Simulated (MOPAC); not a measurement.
# C3H5FO (SMILES CC1OC1F) at AM1

Aim: the adiabatic ionisation energy of C3H5FO at AM1, from 2 runs. 

The results are computed with MOPAC 23.2.5.

6 further runs of the same task are left out: 1 that didn't finish, 5 set aside as unsound or not needed.

## (1) Starting point

The species is C3H5FO (10 atoms), meant as a singlet with charge 0. As SMILES, `CC1OC1F`. All atoms were displaced at random from a relaxed shape. The run starts from this shape.

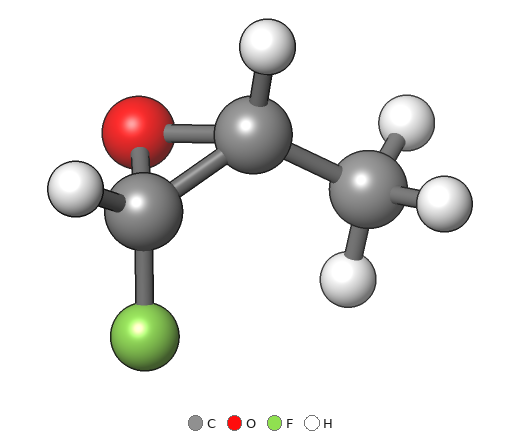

Viewed from a chosen angle; carbon grey, oxygen red, fluorine green, hydrogen white.

## (2) A geometry optimisation at AM1

Contents of mol.mop:

```
CYCLES=300 EF DISP GNORM=0.02 GRADIENTS SINGLET MULLIK AM1 THREADS=1 AUX(PRECISION=6)
optimise of C3H5FO

C     -1.131756    -0.524110     0.101424
C      0.224355    -0.069933     0.505295
O      1.340522    -0.604778    -0.229672
C      1.048605     0.739315    -0.360377
F      0.586895     1.124405    -1.558221
H     -1.911871     0.089954     0.581604
H     -1.264781    -0.473313    -0.971866
H     -1.301045    -1.554020     0.440449
H      0.410737    -0.041925     1.573309
H      1.829560     1.427744    -0.000203
```

Command:

```bash
$ mopac mol.mop
```

mol.out:

```text
MOPAC v23.2.5
AM1 CALCULATION RESULTS

 *  AM1        - The AM1 Hamiltonian to be used
 *  SINGLET    - SPIN STATE DEFINED AS A SINGLET
 *  EF         - USE EF ROUTINE FOR MINIMUM SEARCH
 *  THREADS=1  - MULTI-THREADING NOT USED
 *  CYCLES=    - DO A MAXIMUM OF 300 STEPS
 *  GNORM      - EXIT WHEN GRADIENT NORM DROPS BELOW 0.020
 *  AUX        - OUTPUT AUXILIARY INFORMATION
 *  GRADIENTS  - ALL GRADIENTS TO BE PRINTED
 *  DISP       - PRINT DISPERSION AND HYDROGEN BOND ENERGIES
 *  MULLIK     - THE MULLIKEN ANALYSIS TO BE PERFORMED
CYCLES=300 EF DISP GNORM=0.02 GRADIENTS SINGLET MULLIK AM1 THREADS=1 AUX(PRECISION=6)
 optimise of C3H5FO

   ATOM   CHEMICAL          X               Y               Z
  NUMBER   SYMBOL      (ANGSTROMS)     (ANGSTROMS)     (ANGSTROMS)

     1       C         -1.13175600  *  -0.52411000  *   0.10142400  *
     2       C          0.22435500  *  -0.06993300  *   0.50529500  *
     3       O          1.34052200  *  -0.60477800  *  -0.22967200  *
     4       C          1.04860500  *   0.73931500  *  -0.36037700  *
     5       F          0.58689500  *   1.12440500  *  -1.55822100  *
     6       H         -1.91187100  *   0.08995400  *   0.58160400  *
     7       H         -1.26478100  *  -0.47331300  *  -0.97186600  *
     8       H         -1.30104500  *  -1.55402000  *   0.44044900  *
     9       H          0.41073700  *  -0.04192500  *   1.57330900  *
    10       H          1.82956000  *   1.42774400  *  -0.00020300  *

          CARTESIAN COORDINATES

    NO.       ATOM           X           Y           Z

     1         C         -1.1318     -0.5241      0.1014
     2         C          0.2244     -0.0699      0.5053
     3         O          1.3405     -0.6048     -0.2297
     4         C          1.0486      0.7393     -0.3604
     5         F          0.5869      1.1244     -1.5582
     6         H         -1.9119      0.0900      0.5816
     7         H         -1.2648     -0.4733     -0.9719
     8         H         -1.3010     -1.5540      0.4404
     9         H          0.4107     -0.0419      1.5733
    10         H          1.8296      1.4277     -0.0002

           Empirical Formula: C3 H5 O F  =    10 atoms

      MOLECULAR POINT GROUP   :   C1

 SINGLET STATE CALCULATION

      RHF CALCULATION, NO. OF DOUBLY OCCUPIED LEVELS = 15

          Geometry optimization using EF

          DIAGONAL MATRIX USED AS START HESSIAN

 CYCLE:     1 TIME:   0.008 TIME LEFT:  2.00D  GRAD.:   139.507 HEAT: -60.70300
 CYCLE:     2 TIME:   0.000 TIME LEFT:  2.00D  GRAD.:   134.303 HEAT: -62.20718
 CYCLE:     3 TIME:   0.000 TIME LEFT:  2.00D  GRAD.:   103.596 HEAT: -63.07676
 CYCLE:     4 TIME:   0.008 TIME LEFT:  2.00D  GRAD.:    44.196 HEAT: -65.44413
 CYCLE:     5 TIME:   0.000 TIME LEFT:  2.00D  GRAD.:    28.783 HEAT: -65.94605
 CYCLE:     6 TIME:   0.000 TIME LEFT:  2.00D  GRAD.:    16.278 HEAT: -66.13555
 CYCLE:     7 TIME:   0.000 TIME LEFT:  2.00D  GRAD.:    22.315 HEAT: -66.16801
 CYCLE:     8 TIME:   0.008 TIME LEFT:  2.00D  GRAD.:     9.027 HEAT: -66.25910
 CYCLE:     9 TIME:   0.000 TIME LEFT:  2.00D  GRAD.:    10.736 HEAT: -66.26685
 CYCLE:    10 TIME:   0.000 TIME LEFT:  2.00D  GRAD.:     6.446 HEAT: -66.29472
 CYCLE:    11 TIME:   0.000 TIME LEFT:  2.00D  GRAD.:     4.857 HEAT: -66.30446
 CYCLE:    12 TIME:   0.008 TIME LEFT:  2.00D  GRAD.:     2.091 HEAT: -66.31365
 CYCLE:    13 TIME:   0.000 TIME LEFT:  2.00D  GRAD.:     3.002 HEAT: -66.31823
 CYCLE:    14 TIME:   0.000 TIME LEFT:  2.00D  GRAD.:     1.959 HEAT: -66.32284
 CYCLE:    15 TIME:   0.000 TIME LEFT:  2.00D  GRAD.:     1.652 HEAT: -66.32655
 CYCLE:    16 TIME:   0.000 TIME LEFT:  2.00D  GRAD.:     1.830 HEAT: -66.32969
 CYCLE:    17 TIME:   0.000 TIME LEFT:  2.00D  GRAD.:     1.094 HEAT: -66.33124
 CYCLE:    18 TIME:   0.008 TIME LEFT:  2.00D  GRAD.:     0.912 HEAT: -66.33213
 CYCLE:    19 TIME:   0.000 TIME LEFT:  2.00D  GRAD.:     0.778 HEAT: -66.33286
 CYCLE:    20 TIME:   0.000 TIME LEFT:  2.00D  GRAD.:     0.519 HEAT: -66.33337
 CYCLE:    21 TIME:   0.000 TIME LEFT:  2.00D  GRAD.:     0.281 HEAT: -66.33371
 CYCLE:    22 TIME:   0.000 TIME LEFT:  2.00D  GRAD.:     0.262 HEAT: -66.33380
 CYCLE:    23 TIME:   0.000 TIME LEFT:  2.00D  GRAD.:     0.234 HEAT: -66.33387
 CYCLE:    24 TIME:   0.008 TIME LEFT:  2.00D  GRAD.:     0.141 HEAT: -66.33392
 CYCLE:    25 TIME:   0.000 TIME LEFT:  2.00D  GRAD.:     0.108 HEAT: -66.33396
 CYCLE:    26 TIME:   0.000 TIME LEFT:  2.00D  GRAD.:     0.098 HEAT: -66.33398
 CYCLE:    27 TIME:   0.000 TIME LEFT:  2.00D  GRAD.:     0.088 HEAT: -66.33399
 CYCLE:    28 TIME:   0.000 TIME LEFT:  2.00D  GRAD.:     0.113 HEAT: -66.33401
 CYCLE:    29 TIME:   0.000 TIME LEFT:  2.00D  GRAD.:     0.135 HEAT: -66.33403
 CYCLE:    30 TIME:   0.008 TIME LEFT:  2.00D  GRAD.:     0.171 HEAT: -66.33408
 CYCLE:    31 TIME:   0.000 TIME LEFT:  2.00D  GRAD.:     0.587 HEAT: -66.33278
 CYCLE:    32 TIME:   0.000 TIME LEFT:  2.00D  GRAD.:     0.205 HEAT: -66.33407
 CYCLE:    33 TIME:   0.000 TIME LEFT:  2.00D  GRAD.:     0.065 HEAT: -66.33412
 CYCLE:    34 TIME:   0.000 TIME LEFT:  2.00D  GRAD.:     0.098 HEAT: -66.33415
 CYCLE:    35 TIME:   0.000 TIME LEFT:  2.00D  GRAD.:     1.626 HEAT: -66.33281
 CYCLE:    36 TIME:   0.008 TIME LEFT:  2.00D  GRAD.:     0.732 HEAT: -66.33293
 CYCLE:    37 TIME:   0.000 TIME LEFT:  2.00D  GRAD.:     0.993 HEAT: -66.33363
 CYCLE:    38 TIME:   0.000 TIME LEFT:  2.00D  GRAD.:     0.163 HEAT: -66.33419
 CYCLE:    39 TIME:   0.000 TIME LEFT:  2.00D  GRAD.:     0.143 HEAT: -66.33423
 CYCLE:    40 TIME:   0.000 TIME LEFT:  2.00D  GRAD.:     0.137 HEAT: -66.33428
 CYCLE:    41 TIME:   0.000 TIME LEFT:  2.00D  GRAD.:     0.165 HEAT: -66.33425
 CYCLE:    42 TIME:   0.008 TIME LEFT:  2.00D  GRAD.:     0.157 HEAT: -66.33424
 CYCLE:    43 TIME:   0.000 TIME LEFT:  2.00D  GRAD.:     0.105 HEAT: -66.33409
 CYCLE:    44 TIME:   0.000 TIME LEFT:  2.00D  GRAD.:     0.119 HEAT: -66.33423
 CYCLE:    45 TIME:   0.000 TIME LEFT:  2.00D  GRAD.:     1.381 HEAT: -66.32879
 CYCLE:    46 TIME:   0.008 TIME LEFT:  2.00D  GRAD.:     0.122 HEAT: -66.33437
 CYCLE:    47 TIME:   0.000 TIME LEFT:  2.00D  GRAD.:     0.102 HEAT: -66.33440
 CYCLE:    48 TIME:   0.000 TIME LEFT:  2.00D  GRAD.:     0.036 HEAT: -66.33441
 CYCLE:    49 TIME:   0.000 TIME LEFT:  2.00D  GRAD.:     0.104 HEAT: -66.33439
 CYCLE:    50 TIME:   0.000 TIME LEFT:  2.00D  GRAD.:     0.039 HEAT: -66.33438
 CYCLE:    51 TIME:   0.000 TIME LEFT:  2.00D  GRAD.:     0.054 HEAT: -66.33439
 CYCLE:    52 TIME:   0.008 TIME LEFT:  2.00D  GRAD.:     0.021 HEAT: -66.33440
 CYCLE:    53 TIME:   0.000 TIME LEFT:  2.00D  GRAD.:     0.019 HEAT: -66.33439

     GRADIENT =  0.01917 IS LESS THAN CUTOFF =  0.02000

 -------------------------------------------------------------------------------
 CYCLES=300 EF DISP GNORM=0.02 GRADIENTS SINGLET MULLIK AM1 THREADS=1 AUX(PRECISION=6)
 optimise of C3H5FO

     GEOMETRY OPTIMISED USING EIGENVECTOR FOLLOWING (EF).
     SCF FIELD WAS ACHIEVED

                              AM1 CALCULATION

          FINAL HEAT OF FORMATION =        -66.33439 KCAL/MOL =    -277.54311 KJ/MOL

          TOTAL ENERGY            =     -29001.55099 KCAL/MOL = ELECTRONIC ENERGY + CORE-CORE REPULSION
          ENERGY OF ATOMS         =      28935.21660 KCAL/MOL
                              SUM =        -66.33439 KCAL/MOL
          DISPERSION ENERGY       =          0.00000 KCAL/MOL
                              SUM =        -66.33439 KCAL/MOL = FINAL HEAT OF FORMATION

          TOTAL ENERGY            =      -1257.62628 EV
          ELECTRONIC ENERGY       =      -3665.39010 EV
          CORE-CORE REPULSION     =       2407.76382 EV
          COSMO AREA              =        105.11 SQUARE ANGSTROMS
          COSMO VOLUME            =         90.04 CUBIC ANGSTROMS

          GRADIENT NORM           =          0.01917          =       0.00606 PER ATOM
          IONIZATION POTENTIAL    =         11.232505 EV
          HOMO LUMO ENERGIES (EV) =        -11.233  1.849
          NO. OF FILLED LEVELS    =         15
          MOLECULAR WEIGHT        =         76.0703         POINT GROUP:  C1

          MOLECULAR DIMENSIONS (Angstroms)

            Atom       Atom       Distance
            H    10    H     8     4.40977
            H     9    F     5     3.19624
            H     6    O     3     2.85231

          SCF CALCULATIONS        =         60

          WALL-CLOCK TIME         =      0.086 SECONDS
          COMPUTATION TIME        =      0.085 SECONDS

       FINAL  POINT  AND  DERIVATIVES

   PARAMETER     ATOM    TYPE            VALUE        GRADIENT
      1          1  C    CARTESIAN X    -1.147209     -0.000318  KCAL/ANGSTROM
      2          1  C    CARTESIAN Y    -0.540739      0.001988  KCAL/ANGSTROM
      3          1  C    CARTESIAN Z     0.127438     -0.002946  KCAL/ANGSTROM
      4          2  C    CARTESIAN X     0.213267     -0.000217  KCAL/ANGSTROM
      5          2  C    CARTESIAN Y    -0.084554     -0.003337  KCAL/ANGSTROM
      6          2  C    CARTESIAN Z     0.525796     -0.000853  KCAL/ANGSTROM
      7          3  O    CARTESIAN X     1.312681     -0.001606  KCAL/ANGSTROM
      8          3  O    CARTESIAN Y    -0.606717     -0.002702  KCAL/ANGSTROM
      9          3  O    CARTESIAN Z    -0.252447     -0.005422  KCAL/ANGSTROM
     10          4  C    CARTESIAN X     1.055712      0.003046  KCAL/ANGSTROM
     11          4  C    CARTESIAN Y     0.793433     -0.000920  KCAL/ANGSTROM
     12          4  C    CARTESIAN Z    -0.357172      0.003728  KCAL/ANGSTROM
     13          5  F    CARTESIAN X     0.630823      0.002629  KCAL/ANGSTROM
     14          5  F    CARTESIAN Y     1.116249      0.009821  KCAL/ANGSTROM
     15          5  F    CARTESIAN Z    -1.603539      0.007781  KCAL/ANGSTROM
     16          6  H    CARTESIAN X    -1.917774     -0.003805  KCAL/ANGSTROM
     17          6  H    CARTESIAN Y     0.090661      0.000372  KCAL/ANGSTROM
     18          6  H    CARTESIAN Z     0.632428      0.000748  KCAL/ANGSTROM
     19          7  H    CARTESIAN X    -1.284469     -0.001765  KCAL/ANGSTROM
     20          7  H    CARTESIAN Y    -0.465726      0.002218  KCAL/ANGSTROM
     21          7  H    CARTESIAN Z    -0.979490     -0.002588  KCAL/ANGSTROM
     22          8  H    CARTESIAN X    -1.294514     -0.005513  KCAL/ANGSTROM
     23          8  H    CARTESIAN Y    -1.606232     -0.002121  KCAL/ANGSTROM
     24          8  H    CARTESIAN Z     0.430994     -0.001866  KCAL/ANGSTROM
     25          9  H    CARTESIAN X     0.408829      0.003197  KCAL/ANGSTROM
     26          9  H    CARTESIAN Y    -0.078783     -0.003274  KCAL/ANGSTROM
     27          9  H    CARTESIAN Z     1.617532     -0.000338  KCAL/ANGSTROM
     28         10  H    CARTESIAN X     1.837818      0.004352  KCAL/ANGSTROM
     29         10  H    CARTESIAN Y     1.472710     -0.002045  KCAL/ANGSTROM
     30         10  H    CARTESIAN Z     0.037683      0.001757  KCAL/ANGSTROM

   ATOM   CHEMICAL          X               Y               Z
  NUMBER   SYMBOL      (ANGSTROMS)     (ANGSTROMS)     (ANGSTROMS)

     1       C         -1.14720904  *  -0.54073920  *   0.12743812  *
     2       C          0.21326730  *  -0.08455372  *   0.52579642  *
     3       O          1.31268139  *  -0.60671675  *  -0.25244692  *
     4       C          1.05571228  *   0.79343333  *  -0.35717207  *
     5       F          0.63082322  *   1.11624927  *  -1.60353878  *
     6       H         -1.91777397  *   0.09066142  *   0.63242779  *
     7       H         -1.28446878  *  -0.46572589  *  -0.97949033  *
     8       H         -1.29451406  *  -1.60623237  *   0.43099375  *
     9       H          0.40882887  *  -0.07878345  *   1.61753163  *
    10       H          1.83781809  *   1.47271006  *   0.03768300  *

                             CARTESIAN COORDINATES

   1    C       -1.147209038    -0.540739200     0.127438125
   2    C        0.213267303    -0.084553722     0.525796419
   3    O        1.312681391    -0.606716755    -0.252446918
   4    C        1.055712282     0.793433332    -0.357172069
   5    F        0.630823219     1.116249268    -1.603538777
   6    H       -1.917773974     0.090661416     0.632427791
   7    H       -1.284468777    -0.465725891    -0.979490331
   8    H       -1.294514060    -1.606232365     0.430993747
   9    H        0.408828874    -0.078783452     1.617531634
  10    H        1.837818085     1.472710059     0.037682996

           Empirical Formula: C3 H5 O F  =    10 atoms

      MOLECULAR POINT GROUP   :   C1

                  EIGENVALUES
 -49.73124 -40.96368 -31.64509 -26.43220 -22.63814 -18.93215 -17.76857 -16.60344
 -15.82166 -14.84293 -13.74965 -13.65137 -12.89170 -11.97483 -11.23251   1.84899
   2.83887   3.14969   3.53130   3.62988   3.94542   4.32454   4.48334   4.50782
   4.79092

              NET ATOMIC CHARGES AND DIPOLE CONTRIBUTIONS

  ATOM NO.   TYPE          CHARGE      No. of ELECS.   s-Pop       p-Pop
    1          C          -0.213660        4.2137     1.22053     2.99313
    2          C          -0.056182        4.0562     1.23464     2.82154
    3          O          -0.273017        6.2730     1.92271     4.35030
    4          C           0.102401        3.8976     1.22447     2.67313
    5          F          -0.135951        7.1360     1.91743     5.21852
    6          H           0.090589        0.9094     0.90941
    7          H           0.101697        0.8983     0.89830
    8          H           0.097505        0.9025     0.90249
    9          H           0.132758        0.8672     0.86724
   10          H           0.153860        0.8461     0.84614
 DIPOLE           X         Y         Z       TOTAL
 POINT-CHG.    -0.944     1.133     1.988     2.475
 HYBRID         0.101    -0.085    -0.062     0.146
 SUM           -0.842     1.047     1.925     2.348

          ATOMIC ORBITAL ELECTRON POPULATIONS

     Atom    s        px        py        pz
    1  C   1.22053   0.93080   1.02382   1.03851
    2  C   1.23464   0.88859   0.97588   0.95707
    3  O   1.92271   1.48434   1.20663   1.65933
    4  C   1.22447   0.98444   0.85794   0.83075
    5  F   1.91743   1.90120   1.91996   1.39737
    6  H   0.90941
    7  H   0.89830
    8  H   0.90249
    9  H   0.86724
   10  H   0.84614

           MULLIKEN POPULATION ANALYSIS

        MULLIKEN POPULATIONS AND CHARGES

      NO.  ATOM   POPULATION      CHARGE
        1    C     4.349946     -0.349946
        2    C     4.119237     -0.119237
        3    O     6.298901     -0.298901
        4    C     3.939716      0.060284
        5    F     7.156989     -0.156989
        6    H     0.861455      0.138545
        7    H     0.846565      0.153435
        8    H     0.852664      0.147336
        9    H     0.801790      0.198210
       10    H     0.772738      0.227262

          Chemical-Potential Equalization

          Energy                    =                  NaN   kcal/mol
          Pot(1)                    =                  NaN   eV
          Dipole correction(1)      =                  NaN   au

 *                    *
 * JOB ENDED NORMALLY *
 *                    *

 TOTAL JOB TIME:             0.09 SECONDS

 == MOPAC DONE ==
```

It took 0.1 s on 1 thread of Arm Neoverse V1, shared host.

The path in brief:

| step | energy from the first frame kept (eV) | largest force (eV/Å) |
| --- | --- | --- |
| 0 | 0.0000 | 3.8696 |
| 3 | -0.2056 | 1.1103 |
| 6 | -0.2370 | 0.6242 |
| 9 | -0.2425 | 0.1571 |
| 12 | -0.2435 | 0.0664 |
| 15 | -0.2440 | 0.0452 |
| 18 | -0.2441 | 0.0177 |
| 21 | -0.2442 | 0.0059 |
| 24 | -0.2442 | 0.0021 |
| 27 | -0.2442 | 0.0020 |
| 30 | -0.2441 | 0.0124 |
| 33 | -0.2442 | 0.0022 |
| 36 | -0.2442 | 0.0260 |
| 39 | -0.2442 | 0.0031 |
| 42 | -0.2442 | 0.0021 |
| 45 | -0.2442 | 0.0031 |
| 48 | -0.2442 | 0.0026 |
| 51 | -0.2442 | 0.0005 |
| 52 | -0.2442 | 0.0006 |

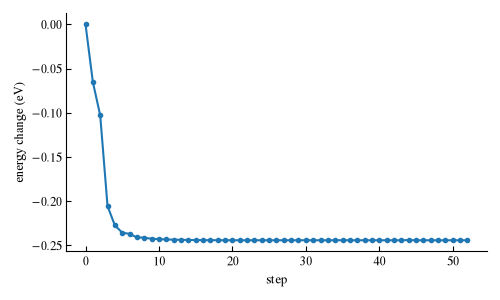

Energy along the run.

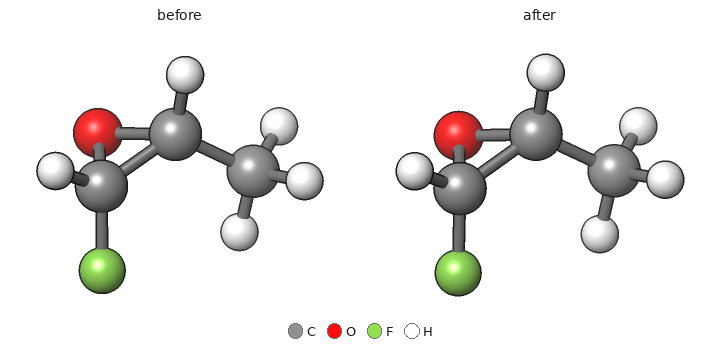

Before and after, at one scale.

After the run. Bond lengths: C1–C2 1.489 Å, C2–O3 1.445 Å, C2–C4 1.503 Å, O3–C4 1.427 Å, C4–F5 1.356 Å, C1–H6 1.117 Å, C1–H7 1.118 Å, C1–H8 1.118 Å, C2–H9 1.109 Å, C4–H10 1.109 Å. Some angles: C1–C2–O3 116.1°, C1–C2–C4 122.3°, O3–C2–C4 57.9°, C2–O3–C4 63.1°, C2–C4–O3 59.0°, C2–C4–F5 120.2°, O3–C4–F5 110.9°, C1–C2–H9 115.2°, O3–C2–H9 113.5°, C4–C2–H9 118.4°.

(Part 1 of 2 ends here.)
